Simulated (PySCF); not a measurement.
Geometry relaxation of C₂H₆SZn

- system: C₂H₆SZn, SMILES C[CH2][Zn][SH]
- method: PBE0-D3(BJ)/def2-SVPD geometry optimisation, gas phase (PySCF 2.14.0)

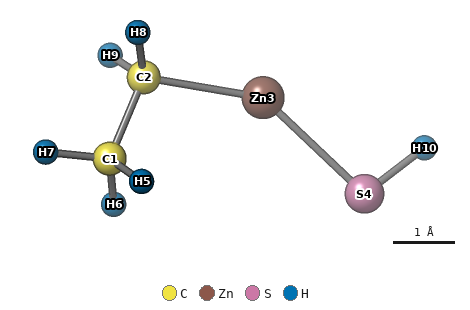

*The starting structure (ball-and-stick view, seen at a tilt; atoms are numbered from 1 in the order of the input). Sticks mark near contacts.*

Bond lengths as drawn: C–C 1.52 Å, C–H 1.09 Å, C–Zn 2.05 Å, H–S 1.32 Å and S–Zn 2.30 Å.

**Key numbers**

- outcome: converged
- total energy: −2256.542030 hartree
- dipole moment: 2.11 D
- point group: Cs
- hardware: 1 CPU thread, shared host
- wall time: 2.5 min
- peak memory: 0.65 GiB

**The input**
```
{"job": {"xc": "PBE0", "basis": "def2-SVPD", "d3": "d3bj", "grid": 2, "kind": "geom"}, "charge": 0, "multiplicity": 1}
C      0.031191     0.791841     1.162106
C     -0.684073     0.850495    -0.180952
Zn    -0.065274    -0.793703    -1.228204
S      1.272358    -2.666073    -1.174741
H      1.113867     0.820687     1.039585
H     -0.228902    -0.111390     1.713939
H     -0.255946     1.648623     1.774540
H     -0.427466     1.769802    -0.701850
H     -1.761129     0.842303    -0.032144
H      1.005374    -3.152586    -2.372278
```

The first line tells a small driver script what to run in PySCF; the rest is the geometry in Å.

Run as:
```bash
OMP_NUM_THREADS=1 python <driver script> task.json out
```

**Log**
```
step   0  E = -2256.53027026  max force = 0.018475
step   1  E = -2256.53688315  max force = 0.009793
step   2  E = -2256.53896587  max force = 0.004655
step   3  E = -2256.54061187  max force = 0.004791
step   4  E = -2256.54159417  max force = 0.004854
step   5  E = -2256.54199839  max force = 0.001809
step   6  E = -2256.54202767  max force = 0.000351
step   7  E = -2256.54202960  max force = 0.000136
optimisation converged
```

**Trajectory as extended XYZ (Å, eV, eV/Å), 8 frames, from step=0 to step=7**
```
10
Properties=species:S:1:pos:R:3:forces:R:3 step=0 energy=-61403.31625
C     0.0312    0.7918    1.1621   -0.1822  -0.0115  -0.3796
C    -0.6841    0.8505   -0.1809    0.4140  -0.9387  -0.4761
Zn   -0.0653   -0.7937   -1.2282    0.3895   0.0871   0.8857
S     1.2724   -2.6661   -1.1747   -0.3490   0.9500   0.6238
H     1.1139    0.8207    1.0396    0.3427  -0.0258   0.0798
H    -0.2289   -0.1114    1.7139    0.0143  -0.2544   0.2443
H    -0.2560    1.6486    1.7745   -0.0301   0.2563   0.2949
H    -0.4275    1.7698   -0.7018    0.0567   0.2942  -0.3346
H    -1.7611    0.8423   -0.0321   -0.4383  -0.0498  -0.0858
H     1.0054   -3.1526   -2.3723   -0.2175  -0.3073  -0.8524
10
Properties=species:S:1:pos:R:3:forces:R:3 step=1 energy=-61403.49620
C     0.0180    0.8338    1.1940   -0.1239   0.0842  -0.1311
C    -0.6494    0.8010   -0.1809    0.2192  -0.5036  -0.2605
Zn    0.0266   -0.8348   -1.1042    0.2071   0.0145   0.4256
S     1.2638   -2.7142   -1.2582   -0.2352   0.3751   0.0581
H     1.1117    0.8845    1.1160    0.0820  -0.0187   0.0569
H    -0.2353   -0.0511    1.7921    0.0356  -0.0513   0.0801
H    -0.3082    1.7159    1.7647    0.0145   0.0497   0.0977
H    -0.3991    1.7047   -0.7503   -0.0053   0.0455  -0.1196
H    -1.7411    0.7709   -0.0766   -0.1046  -0.0237  -0.0699
H     0.9130   -3.1106   -2.4966   -0.0894   0.0283  -0.1372
10
Properties=species:S:1:pos:R:3:forces:R:3 step=2 energy=-61403.55287
C     0.0132    0.8484    1.2041   -0.1076   0.1162  -0.0541
C    -0.6241    0.7610   -0.1864    0.0461  -0.1346  -0.0949
Zn    0.0642   -0.8512   -1.0515    0.1942  -0.1028   0.2394
S     1.2520   -2.7126   -1.2749   -0.0997   0.0604  -0.1056
H     1.1102    0.9115    1.1550    0.0094  -0.0096   0.0067
H    -0.2337   -0.0220    1.8295    0.0105  -0.0089   0.0062
H    -0.3334    1.7417    1.7496    0.0115  -0.0036   0.0178
H    -0.3787    1.6488   -0.7877   -0.0135   0.0258  -0.0045
H    -1.7207    0.7152   -0.1141   -0.0206   0.0208  -0.0007
H     0.8509   -3.0409   -2.5236   -0.0303   0.0364  -0.0103
10
Properties=species:S:1:pos:R:3:forces:R:3 step=3 energy=-61403.59766
C    -0.0056    0.8947    1.2274   -0.0145   0.0722   0.0707
C    -0.5743    0.6951   -0.1800   -0.1157   0.1855   0.0231
Zn    0.1519   -0.9143   -0.9587    0.0720  -0.0197   0.1127
S     1.2417   -2.7650   -1.3494    0.0621  -0.2464  -0.2172
H     1.0921    0.9866    1.2261   -0.0359  -0.0018  -0.0234
H    -0.2486    0.0566    1.8997   -0.0073   0.0180  -0.0377
H    -0.3967    1.8078    1.7095   -0.0007  -0.0343  -0.0471
H    -0.3350    1.5572   -0.8242   -0.0122  -0.0092   0.0398
H    -1.6743    0.6274   -0.1514    0.0321   0.0220   0.0185
H     0.7488   -2.9462   -2.5989    0.0202   0.0136   0.0606
10
Properties=species:S:1:pos:R:3:forces:R:3 step=4 energy=-61403.62439
C    -0.0256    0.9427    1.2532    0.0293   0.0281   0.0986
C    -0.5254    0.6394   -0.1608   -0.1185   0.2156   0.0631
Zn    0.2399   -0.9823   -0.8763   -0.0090   0.0616   0.0634
S     1.2350   -2.8335   -1.4517    0.0880  -0.2496  -0.1818
H     1.0684    1.0677    1.2937   -0.0432   0.0007  -0.0395
H    -0.2705    0.1391    1.9662   -0.0183   0.0182  -0.0525
H    -0.4623    1.8696    1.6636   -0.0073  -0.0336  -0.0585
H    -0.2901    1.4761   -0.8408    0.0072  -0.0297   0.0349
H    -1.6252    0.5499   -0.1700    0.0416  -0.0054   0.0170
H     0.6558   -2.8687   -2.6771    0.0302  -0.0059   0.0554
10
Properties=species:S:1:pos:R:3:forces:R:3 step=5 energy=-61403.63539
C    -0.0426    0.9757    1.2704    0.0316  -0.0034   0.0592
C    -0.4946    0.6088   -0.1423   -0.0518   0.0930   0.0280
Zn    0.3008   -1.0247   -0.8263   -0.0171   0.0246   0.0010
S     1.2432   -2.8804   -1.5269    0.0159  -0.0676  -0.0560
H     1.0460    1.1263    1.3335   -0.0162   0.0043  -0.0169
H    -0.2930    0.1940    2.0039   -0.0100   0.0087  -0.0208
H    -0.5130    1.9071    1.6265   -0.0047  -0.0085  -0.0229
H    -0.2598    1.4276   -0.8431    0.0175  -0.0214   0.0063
H    -1.5917    0.4994   -0.1751    0.0192  -0.0214   0.0031
H     0.6046   -2.8338   -2.7205    0.0156  -0.0083   0.0191
10
Properties=species:S:1:pos:R:3:forces:R:3 step=6 energy=-61403.63619
C    -0.0437    0.9825    1.2758    0.0066  -0.0025   0.0106
C    -0.4895    0.6060   -0.1363   -0.0039   0.0180   0.0142
Zn    0.3069   -1.0321   -0.8207   -0.0068   0.0040  -0.0086
S     1.2393   -2.8930   -1.5432   -0.0046  -0.0010  -0.0014
H     1.0435    1.1377    1.3407   -0.0029   0.0016  -0.0053
H    -0.2970    0.2053    2.0122   -0.0033   0.0013  -0.0044
H    -0.5201    1.9150    1.6198   -0.0012   0.0001  -0.0031
H    -0.2521    1.4197   -0.8413    0.0105  -0.0069  -0.0022
H    -1.5855    0.4918   -0.1730    0.0036  -0.0110   0.0017
H     0.5981   -2.8329   -2.7338    0.0020  -0.0036  -0.0015
10
Properties=species:S:1:pos:R:3:forces:R:3 step=7 energy=-61403.63624
C    -0.0420    0.9833    1.2772   -0.0010   0.0008  -0.0021
C    -0.4888    0.6068   -0.1345    0.0048  -0.0012   0.0065
Zn    0.3035   -1.0329   -0.8217   -0.0011  -0.0015  -0.0060
S     1.2328   -2.8962   -1.5452   -0.0070   0.0066   0.0044
H     1.0453    1.1380    1.3406    0.0007   0.0000   0.0002
H    -0.2964    0.2068    2.0137    0.0001  -0.0002   0.0005
H    -0.5179    1.9165    1.6198    0.0008   0.0004   0.0014
H    -0.2496    1.4190   -0.8404    0.0034  -0.0014  -0.0022
H    -1.5847    0.4924   -0.1708   -0.0001  -0.0025   0.0001
H     0.5978   -2.8336   -2.7388   -0.0006  -0.0010  -0.0029
```

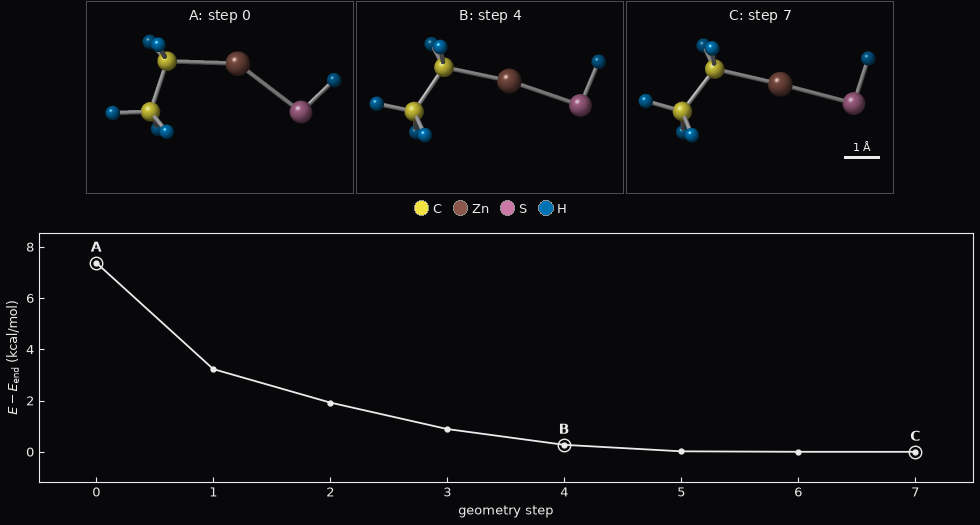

*Frames of the relaxation (ball-and-stick view, seen at a tilt) above the curves, on which the letters mark them (steps are counted from 0).*

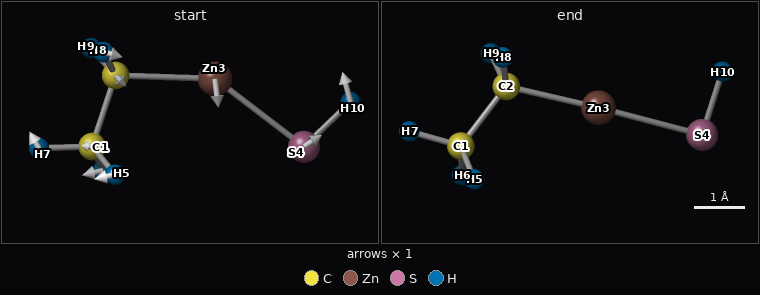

*Before (left) and after (right) the relaxation, at one scale (ball-and-stick view, seen at a tilt). The white arrows give the displacements, at true length.*

The energy falls by 7.38 kcal/mol in 7 geometry steps. Largest force component: 0.95 eV/Å at the start, 0.007 eV/Å at the end. The atom that moves furthest after the best rigid fit is H10 (0.65 Å). By element the largest moves are H 0.65 Å, Zn 0.59 Å, S 0.44 Å, C 0.32 Å. Distances before and after: C2–Zn3 2.045 → 1.946 Å, Zn3–S4 2.302 → 2.204 Å, S4–H10 1.320 → 1.353 Å, C1–H5 1.090 → 1.100 Å. Among the angles that change: C2–Zn3–S4 144.9° → 178.3°, C1–C2–Zn3 106.2° → 114.5°, Zn3–S4–H10 99.3° → 93.0°. (Atoms are counted from 1 in the order of the input.)

Hardware: one thread of Arm Neoverse N1. The machine was shared with other jobs.
